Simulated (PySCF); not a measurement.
Run report: SiHClO, property calculation

SiHClO, computed with HF/cc-pVDZ, RHF (PySCF 2.14.0).

The geometry comes from this level: PBE0-D4/def2-TZVP.

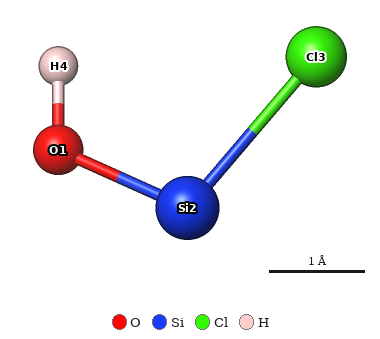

The structure as given in the input (ball-and-stick view, seen at a tilt; atoms are numbered from 1 in the order of the input).

The input (run.py):
```python
import numpy
from pyscf import gto, scf, lo

mol = gto.M(
    atom='O -0.911800 0.450200 -0.308700; Si -0.434200 -0.789700 0.647000; Cl 1.662300 -0.701000 0.421400; H -0.260800 0.980400 -0.780000',
    charge=0,
    basis='cc-pvdz',
    max_memory=1860,
    verbose=3,
)

mf = scf.RHF(mol)
mf.conv_tol = 1e-05
mf.kernel()

e_tot = mf.e_tot
print('E = %.10f Eh' % e_tot)
mf.analyze()
quad = mf.quad_moment()
occ = mf.mo_coeff[:, mf.mo_occ > 0]
iaos = lo.vec_lowdin(lo.iao.iao(mol, occ), mf.get_ovlp())
c = iaos.T @ mf.get_ovlp() @ occ
pop_iao, q_iao = scf.hf.mulliken_pop(lo.iao.reference_mol(mol), (c * mf.mo_occ[mf.mo_occ > 0]) @ c.T, numpy.eye(c.shape[0]), verbose=0)
print('IAO charges', numpy.round(q_iao, 4))
```

Launch command:
```bash
OMP_NUM_THREADS=1 python run.py
```

What the program printed:
```
converged SCF energy = -823.948690023225
E = -823.9486900232 Eh
**** MO energy ****
MO #1   energy= -104.819743100892  occ= 2
MO #2   energy= -68.8614383711731  occ= 2
MO #3   energy= -20.5928255662942  occ= 2
MO #4   energy= -10.5487401065696  occ= 2
MO #5   energy= -8.01537077859684  occ= 2
MO #6   energy= -8.01343043883343  occ= 2
MO #7   energy= -8.01313967745667  occ= 2
MO #8   energy= -6.20140338251767  occ= 2
MO #9   energy= -4.30363809906157  occ= 2
MO #10  energy= -4.30249108377175  occ= 2
MO #11  energy= -4.30146851180988  occ= 2
MO #12  energy= -1.37433559324691  occ= 2
MO #13  energy= -1.09056679825512  occ= 2
MO #14  energy= -0.766026545946421 occ= 2
MO #15  energy= -0.635904140980405 occ= 2
MO #16  energy= -0.554705870668836 occ= 2
MO #17  energy= -0.547230600832127 occ= 2
MO #18  energy= -0.469344287732122 occ= 2
MO #19  energy= -0.46594020399051  occ= 2
MO #20  energy= -0.370791283363841 occ= 2
MO #21  energy= 0.046850656136276  occ= 0
MO #22  energy= 0.141813552760174  occ= 0
MO #23  energy= 0.180011417439946  occ= 0
MO #24  energy= 0.222631012330935  occ= 0
MO #25  energy= 0.379239153048705  occ= 0
MO #26  energy= 0.4376115776568    occ= 0
MO #27  energy= 0.447126040998493  occ= 0
MO #28  energy= 0.517034608439614  occ= 0
MO #29  energy= 0.521116062045912  occ= 0
MO #30  energy= 0.562361092798646  occ= 0
MO #31  energy= 0.591290448496158  occ= 0
MO #32  energy= 0.597436255610056  occ= 0
MO #33  energy= 0.778138588805877  occ= 0
MO #34  energy= 0.788914857829965  occ= 0
MO #35  energy= 0.822828687773442  occ= 0
MO #36  energy= 0.849502735202361  occ= 0
MO #37  energy= 0.940070812555184  occ= 0
MO #38  energy= 0.991346185465598  occ= 0
MO #39  energy= 0.991744604370052  occ= 0
MO #40  energy= 1.03588366463155   occ= 0
MO #41  energy= 1.10295068615817   occ= 0
MO #42  energy= 1.11566965066848   occ= 0
MO #43  energy= 1.25735399910321   occ= 0
MO #44  energy= 1.33103587621409   occ= 0
MO #45  energy= 1.38633721985219   occ= 0
MO #46  energy= 1.49587306348427   occ= 0
MO #47  energy= 1.58872926646599   occ= 0
MO #48  energy= 1.6944283013651    occ= 0
MO #49  energy= 2.10950911690538   occ= 0
MO #50  energy= 2.42336817827874   occ= 0
MO #51  energy= 2.99631848604234   occ= 0
MO #52  energy= 3.14170642365136   occ= 0
MO #53  energy= 3.24784986646646   occ= 0
MO #54  energy= 3.40756299883864   occ= 0
MO #55  energy= 4.00207283126259   occ= 0
 ** Mulliken atomic charges  **
charge of    0O =     -0.72587
charge of    1Si =      0.74873
charge of    2Cl =     -0.36234
charge of    3H =      0.33947
Dipole moment(X, Y, Z, Debye): -0.43526,  0.76052, -0.57473
Traceless quadrupole moment (Debye*A):

IAO charges [-0.7966  0.8136 -0.3853  0.3683]
```

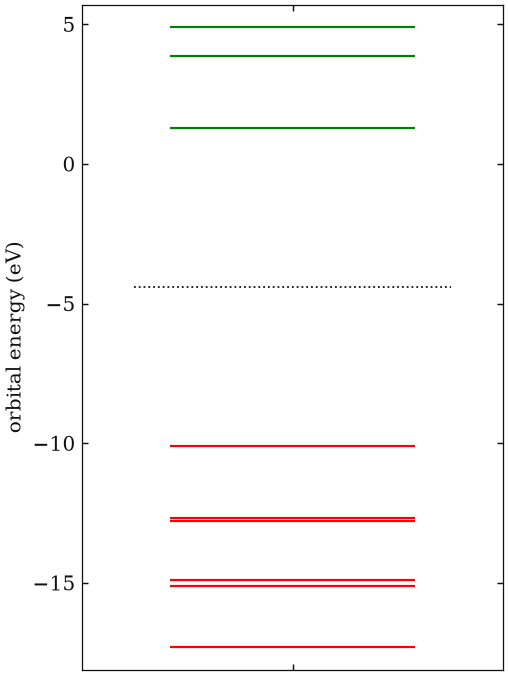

Orbital energies near the frontier; the dotted line parts filled from empty levels, and levels within 0.02 eV of each other stand side by side. Highest filled −10.09 eV, lowest empty 1.27 eV, 11.36 eV apart.

Results in brief:

```json
{"quantity": "outcome", "value": "converged"}
{"quantity": "total energy", "value": "−823.948690 hartree"}
{"quantity": "basis functions", "value": "55"}
{"quantity": "HOMO", "value": "−10.09 eV"}
{"quantity": "LUMO", "value": "1.27 eV"}
{"quantity": "dipole moment", "value": "1.05 D"}
{"quantity": "hardware", "value": "1 thread of Arm Neoverse V1, 24 GiB of memory available, shared host"}
{"quantity": "wall time", "value": "1.1 s"}
{"quantity": "peak memory", "value": "0.12 GiB"}
```
